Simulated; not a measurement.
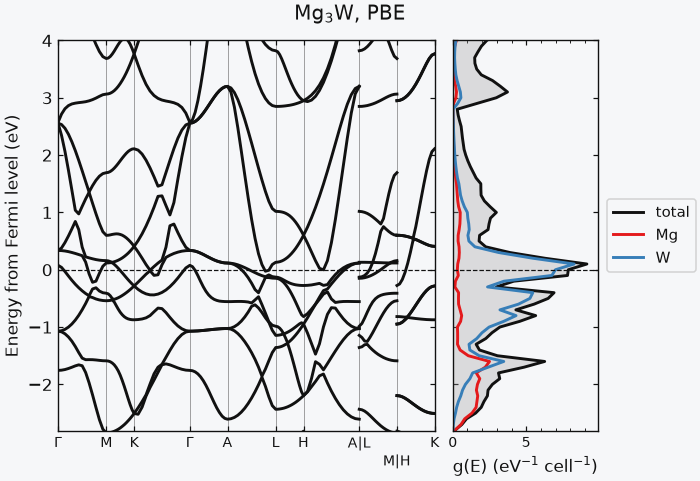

Band structure and density of states. Energies are counted from the Fermi level. The partial curves are projected on Löwdin-orthogonalised atomic shells; they sum to less than the total at higher energies, where shells without a projector contribute.

**What lattice type does the k path imply?**

A hexagonal (primitive) lattice: the path Γ–M–K–Γ–A–L–H–A|L–M|H–K runs through the special points of its Brillouin zone.

The input:

```
crystal:
  lattice:
    - [4.93373163, 0.0, 0.0]
    - [-2.466865815, 4.2727369271, 0.0]
    - [0.0, 0.0, 5.4656380438]
  atoms:
    - { symbol: Mg, position: [0.3333333333, 0.6666666667, 0.5] }
    - { symbol: Mg, position: [0.6666666667, 0.3333333333, 0.5] }
    - { symbol: Mg, position: [0.0, 0.0, 0.0] }
    - { symbol: W, position: [0.0, 0.0, 0.5] }
basis:
  ecutwfc: 420
kpoints:
  mp_grid: { grid: [12, 12, 8] }
  band_path:
    path:
      - [[0.0, 0.0, 0.0], [0.5, 0.0, 0.0], [0.33333333, 0.33333333, 0.0], [0.0, 0.0, 0.0], [0.0, 0.0, 0.5], [0.5, 0.0, 0.5], [0.33333333, 0.33333333, 0.5], [0.0, 0.0, 0.5]]
      - [[0.5, 0.0, 0.5], [0.5, 0.0, 0.0]]
      - [[0.33333333, 0.33333333, 0.5], [0.33333333, 0.33333333, 0.0]]
    npoints: 14
hamiltonian:
  xc: pbe
scf:
  occupations: { method: gaussian, width: 0.1 }
  n_extra_bands: 10
output:
  forces: true
  stress: true
  eigenvalues: true
  populations: true
  dos: { projected: true, de: 0.02, nscf_kmesh: { grid: [15, 15, 10] } }
  bader: true
  write_density: true
  write_potential: true
  elf: true
  volumetric_format: npy
```

Command:
```bash
dft run input.yaml --threads 1 --pin off --max-ram 2048MiB --backend cpu --events-out ev --progress --plain --runs-dir out
```

**Is there a gap at the Fermi level?**

A metal: bands cross the Fermi level along this path.

**Where is the tallest peak in the window, and which states make it?**

The tallest peak in the window is at 0.1 eV; by projected weight it is W almost alone.

**On which lines of the path do bands cross the Fermi level?**

Bands cross the Fermi level on Γ–M, M–K, K–Γ, Γ–A, A–L, H–A, L–M and H–K, and not on L–H.

**Which levels at M lie nearest to the Fermi level?**

At M the nearest levels lie 0.41 eV below and 0.12 eV above the Fermi level.

The structure is an invented one, so it need not be a known or stable phase. Spin-orbit coupling is left out, which matters for W. The run has no spin polarisation, and a density of states this high at the Fermi level may favour a magnetic state.

Cost: the PBE single point behind this (4 atoms in its input) needed 76 s on one thread of Arm Neoverse V2, with a peak memory of 0.62 GiB. The host was shared, so the time is rough. The program was a development build.
